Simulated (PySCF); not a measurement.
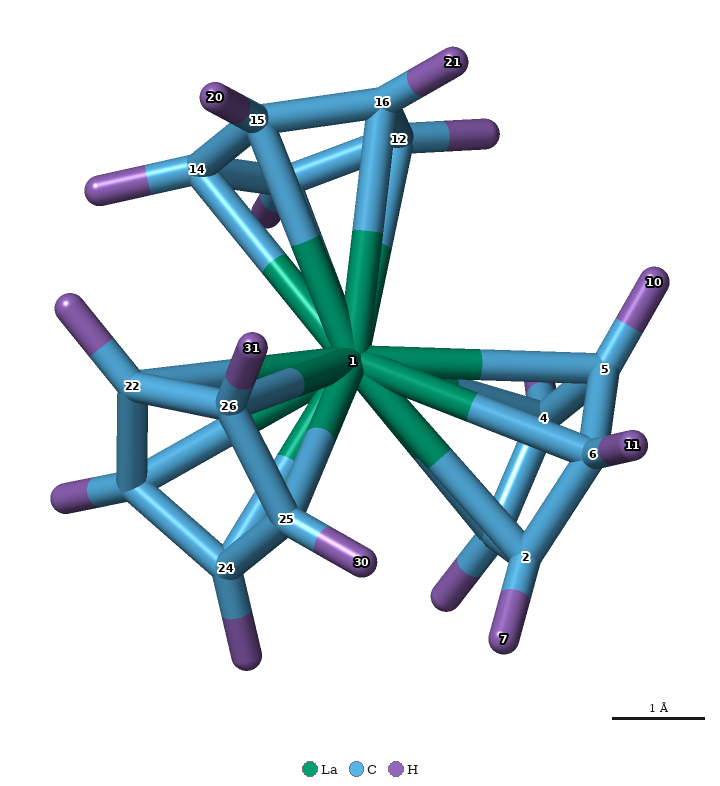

The structure (stick view, seen at a tilt; atoms are numbered from 1 in the order of the input). Sticks mark near contacts.

Single-point calculation of C$_{15}$H$_{15}$La

The run: single-point calculation of C$_{15}$H$_{15}$La (La(Cp)3), multiplicity 3. Method and program: UKS PBE, La lcecp-1-SVP with ECP46, C def2-SVP, H def2-SVP; non-relativistic Hamiltonian with a scalar-relativistic core potential; density fitting (PySCF 2.14.0).

It belongs to a series of runs on one base structure; here: multiplicity 3 at the relaxed geometry.

### Input
```python
mol = gto.M(atom='''
La    -0.00000    -0.00000     0.00000
C      2.60693    -1.22016    -0.00000
C      2.58558    -0.38306    -1.15180
C      2.58099     0.97794    -0.71093
C      2.58099     0.97794     0.71093
C      2.58558    -0.38306     1.15180
H      2.63988    -2.31685    -0.00000
H      2.62948    -0.72299    -2.19647
H      2.60506     1.86539    -1.35749
H      2.60506     1.86539     1.35749
H      2.62948    -0.72299     2.19647
C     -0.24677     2.86775     0.00000
C     -0.96106     2.43071    -1.15180
C     -2.13741     1.74623    -0.71093
C     -2.13741     1.74623     0.71093
C     -0.96106     2.43071     1.15180
H      0.68651     3.44462     0.00000
H     -0.68861     2.63870    -2.19647
H     -2.91800     1.32336    -1.35749
H     -2.91800     1.32336     1.35749
H     -0.68861     2.63870     2.19647
C     -2.36016    -1.64759    -0.00000
C     -1.62453    -2.04765    -1.15180
C     -0.44357    -2.72417    -0.71093
C     -0.44357    -2.72417     0.71093
C     -1.62453    -2.04765     1.15180
H     -3.32639    -1.12778    -0.00000
H     -1.94087    -1.91570    -2.19647
H      0.31294    -3.18874    -1.35749
H      0.31294    -3.18874     1.35749
H     -1.94087    -1.91570     2.19647''',
    basis={'La': 'lcecp-1-SVP', 'C': 'def2-SVP', 'H': 'def2-SVP'},
    ecp={'La': 'lcecp-1-SVP'},
    charge=0, spin=2)
mf = dft.UKS(mol, xc='PBE')
mf.grids.atom_grid = (50, 194)  # f atoms: at least (60, 302), unpruned
mf = mf.density_fit()  # La AutoAux, C def2-universal-JKFIT, H def2-universal-JKFIT
mf.conv_tol = 1e-08; mf.max_cycle = 55
mf.kernel(dm0)
```

The script is an equivalent of the set-up of the self-consistent field. The run itself was carried out by a driver, which started from the orbitals of the step before it where there was one and computed the further properties.

Run on 8 threads of Arm Neoverse N1, 24 GiB of memory available, shared host.

Run as:
```bash
OMP_NUM_THREADS=8 python <driver script>
```

### What the program printed
```
init E= -620.541822381489
cycle= 1 E= -604.691957332264  delta_E= 15.8  |g|= 3.07  |ddm|= 7.17
cycle= 2 E= -581.856652268582  delta_E= 22.8  |g|= 4.22  |ddm|= 49.5
cycle= 3 E= -610.047009557773  delta_E= -28.2  |g|= 1.32  |ddm|= 50.2
cycle= 4 E= -606.578896575016  delta_E= 3.47  |g|= 2.52  |ddm|= 3.71
  HOMO = -0.202992875159  LUMO = -0.190587095963  gap/eV = 0.33758
cycle= 5 E= -609.566978862239  delta_E= -2.99  |g|=  1.5  |ddm|= 2.44
  HOMO = -0.205784925849  LUMO = -0.193554487469  gap/eV = 0.33281
cycle= 6 E= -610.064077932799  delta_E= -0.497  |g|= 1.21  |ddm|= 0.524
cycle= 7 E= -610.54605193266  delta_E= -0.482  |g|= 0.861  |ddm|= 1.41
cycle= 8 E= -610.985667945555  delta_E= -0.44  |g|= 0.286  |ddm|= 1.35
cycle= 9 E= -610.952464223332  delta_E= 0.0332  |g|= 0.339  |ddm|= 0.862
cycle= 10 E= -611.022338695465  delta_E= -0.0699  |g|= 0.18  |ddm|= 0.801
cycle= 11 E= -611.045873828642  delta_E= -0.0235  |g|= 0.0334  |ddm|= 0.305
cycle= 12 E= -611.046373311837  delta_E= -0.000499  |g|= 0.0211  |ddm|= 0.0727
cycle= 13 E= -611.046622346725  delta_E= -0.000249  |g|= 0.00654  |ddm|= 0.0383
cycle= 14 E= -611.046645611282  delta_E= -2.33e-05  |g|= 0.00305  |ddm|= 0.0156
cycle= 15 E= -611.046650771299  delta_E= -5.16e-06  |g|= 0.00126  |ddm|= 0.00626
cycle= 16 E= -611.046651589974  delta_E= -8.19e-07  |g|= 0.000541  |ddm|= 0.00252
cycle= 17 E= -611.046651768037  delta_E= -1.78e-07  |g|= 0.000201  |ddm|= 0.000985
cycle= 18 E= -611.046651782221  delta_E= -1.42e-08  |g|= 0.000147  |ddm|= 0.000464
cycle= 19 E= -611.04665179287  delta_E= -1.06e-08  |g|= 7.63e-05  |ddm|= 0.000375
cycle= 20 E= -611.04665179669  delta_E= -3.82e-09  |g|= 3.01e-05  |ddm|= 0.000198
```

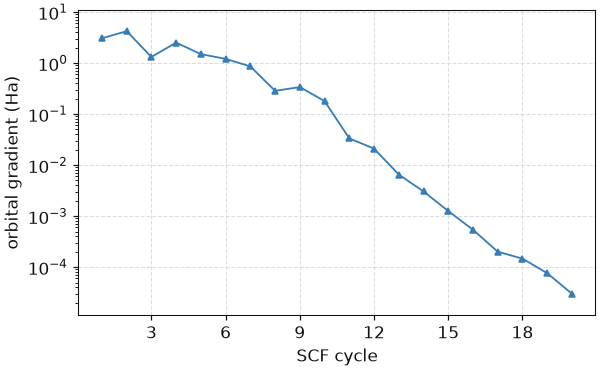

Convergence of the self-consistent field: orbital gradient against the SCF cycle. The residual falls almost steadily, with no more than small rises.

```
Extra cycle  E= -611.046651791564  delta_E= 5.13e-09  |g|= 8.71e-05  |ddm|= 0.000212
converged SCF energy = -611.046651791564  <S^2> = 2.0041703  2S+1 = 3.0027789
```

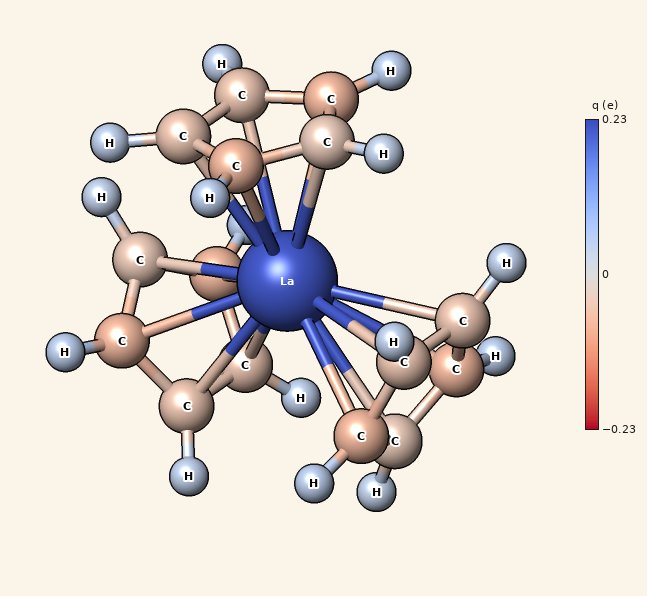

Mulliken charges, as the colour of each atom (ball-and-stick view, seen at a tilt; Mulliken charges depend strongly on the basis). By element: La +0.21, C −0.07 to −0.04 and H +0.03 to +0.04 e.

### Results in brief

- outcome: converged
- total energy: −611.046652 hartree
- ⟨S²⟩: 2.004
- dipole moment: 0.00 D
- wall time: 75 s (CPU time 10 min)
- peak memory: 7.9 GiB
